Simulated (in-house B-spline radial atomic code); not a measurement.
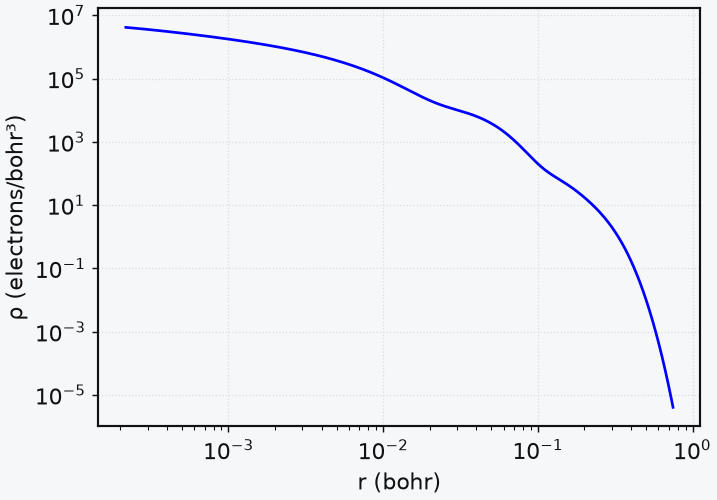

System: the U⁸¹⁺ ion, configuration [He] 2s2 2p5 3s1 4f1 (2p1/2: 2, 2p3/2: 3, 4f5/2: 1). Computed with an in-house B-spline radial code: Dirac-Hartree-Fock, average of configuration, Fermi nucleus, basis-set limit.

The plot shows the electron density ρ(r) on a logarithmic scale.

Question: Read the plot.

Answer: The density falls from 4.2×10⁶ electrons/bohr³ at the inner end (r = 0.00022 bohr) to 0.001 at r = 0.577 bohr, a common measure of the size of an atom or ion. The highest occupied orbital, 4f5/2 (⟨r⟩ = 0.214 bohr, −5811 eV), is also the most diffuse and sets the fall-off far out: over the last part drawn ln ρ falls by 32 per bohr, against 2√(−2ε) = 41 for the pure exponential. The steps in the slope mark the shells; the radial density has its minima at 0.021 bohr.

Time and hardware: the run behind this took 0.31 s of wall time on one thread (processor not recorded).
